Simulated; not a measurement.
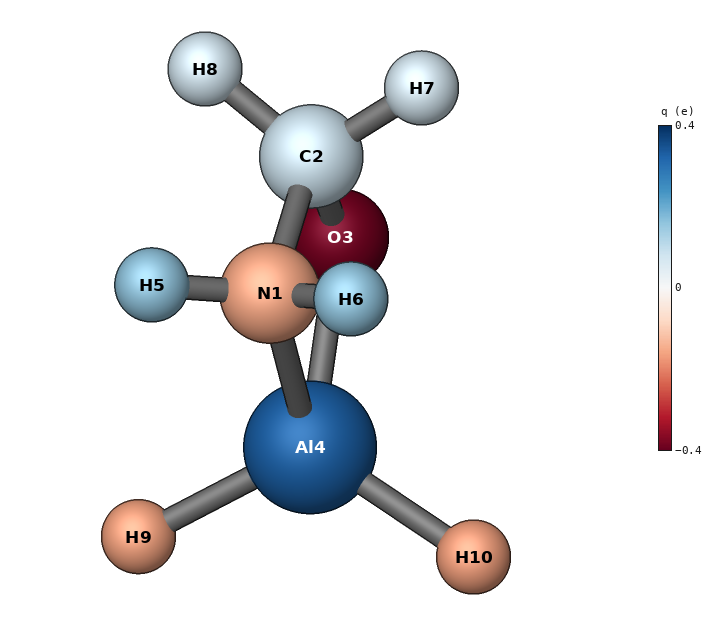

Atoms are coloured by their Mulliken charges. Computed geometry: PBE0-D4/def2-TZVP optimisation. Method: RKS PBE-D4/def2-TZVPP.

Give the Mulliken charges atom by atom.

```json
{"atom": "N1", "value (e)": "−0.15"}
{"atom": "C2", "value (e)": "0.08"}
{"atom": "O3", "value (e)": "−0.39"}
{"atom": "Al4", "value (e)": "0.33"}
{"atom": "H5", "value (e)": "0.16"}
{"atom": "H6", "value (e)": "0.16"}
{"atom": "H7", "value (e)": "0.07"}
{"atom": "H8", "value (e)": "0.07"}
{"atom": "H9", "value (e)": "−0.16"}
{"atom": "H10", "value (e)": "−0.16"}
```

Mulliken values depend strongly on the basis set and can even reverse the polarity of a bond.

Timing: the PBE-D4/def2-TZVPP single point behind this (10 atoms in its input) took 2.9 s of wall time on 2 threads of Arm Neoverse V2. The host was shared with other jobs. The program was a development build.
